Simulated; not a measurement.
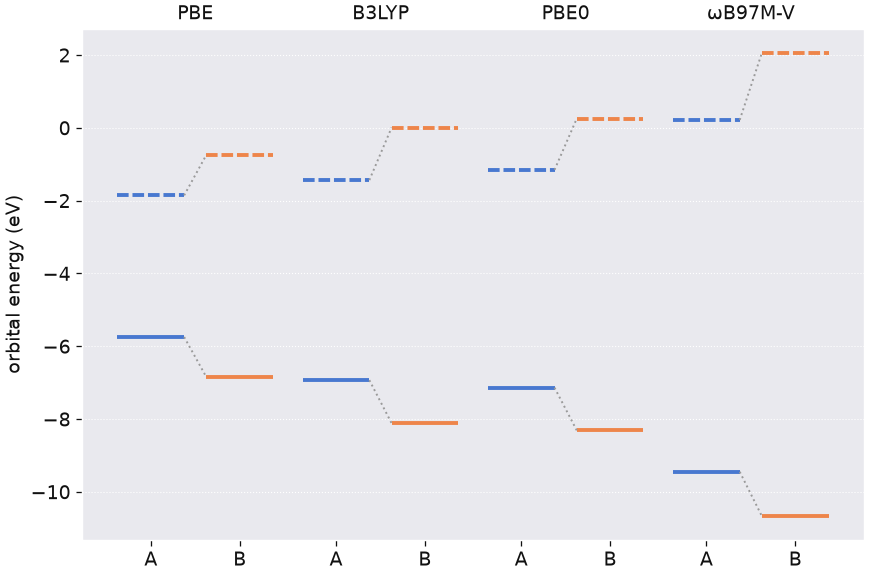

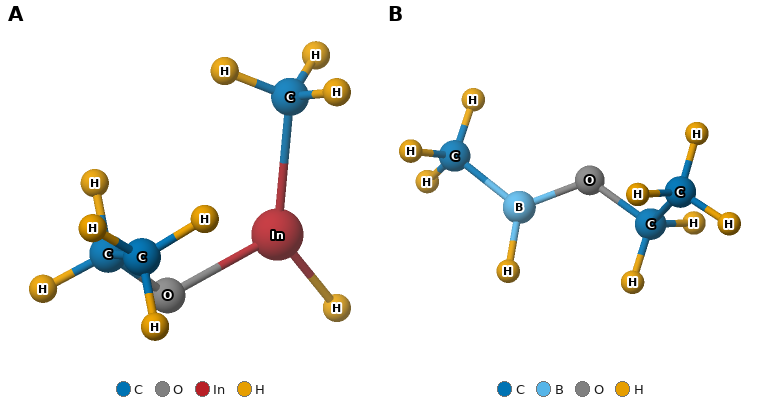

One change: A, C₃H₉InO (SMILES CC[O][InH][CH3]), becomes B, C₃H₉BO (SMILES CBOCC). CH₄In (bound through In) on O is replaced by CH₄B (bound through B). HOMO (solid) and LUMO (dashed) computed in def2-TZVPP at PBE0-D4/def2-TZVP geometries, both minima by their frequencies, gas phase. Empty levels above zero depend strongly on the basis.

Q: What does the change do to HOMO and LUMO?

A: PBE: the HOMO falls by 1.10 eV, the LUMO rises by 1.11 eV, and the separation goes from 3.89 to 6.11 eV. B3LYP: the HOMO falls by 1.18 eV, the LUMO rises by 1.44 eV, and the separation goes from 5.50 to 8.12 eV. PBE0: the HOMO falls by 1.17 eV, the LUMO rises by 1.41 eV, and the separation goes from 5.99 to 8.57 eV. ωB97M-V: the HOMO falls by 1.22 eV, the LUMO rises by 1.85 eV, and the separation goes from 9.67 to 12.74 eV.

Q: Do the functionals agree on the effect?

A: They agree on the direction for both levels; the HOMO shift lies between −1.22 and −1.10 eV and the LUMO shift between 1.11 and 1.85 eV, while the separations themselves differ by up to 6.6 eV between functionals.

Note: core potentials past krypton; spin-orbit coupling is left out, and with In it can shift these values; one conformer of each flexible molecule.
